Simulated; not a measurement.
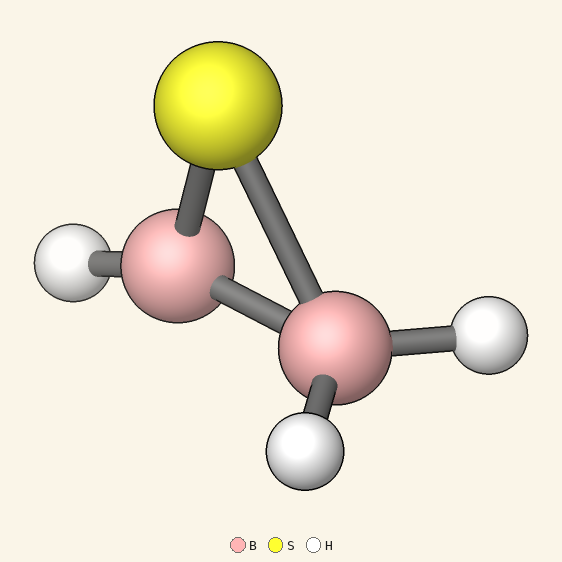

State: charge −1, singlet. The computed structure is the end point of a PBE0-D4/def2-TZVPD optimisation. No frequency run is at hand to confirm it as a minimum. Method: RKS PBE0-D4/def2-TZVPPD.

**Estimate the HOMO energy (Kohn–Sham orbital).**

−1.06 eV.

The PBE0-D4/def2-TZVPPD run behind this (6 atoms in its input) needed 3.5 s on 2 threads of Arm Neoverse V1. The host was shared with other jobs. The program was a development build.
